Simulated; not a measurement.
# AlGa₂N₃: zone-centre modes as displacements

AlGa₂N₃ (space group I4̄m2, No. 119), with a = 3.156 Å and c = 13.341 Å. Drawn is one of the zone-centre modes. The arrows give direction and relative size of each atom's displacement. Modes computed with PBEsol by linear response (a plane-wave cutoff of 420 eV and 8 × 8 × 8 k-points), at the computed lattice constants.

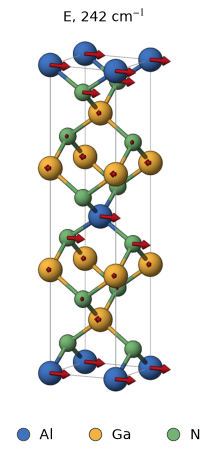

The E mode at 242 cm⁻¹ is twofold, so the motion can also point elsewhere; in it Al has 56 % of the kinetic energy. It is seen in Raman scattering.

This is a hypothetical crystal: its structure was drawn up for calculations, not measured.

Measured cost: 7.3 min on 8 threads of Arm Neoverse V2, shared host (DFPT phonons and Raman tensors, PBEsol, AlGa2N3, 6 atoms, k-mesh 8×8×8, cutoff 420 eV).
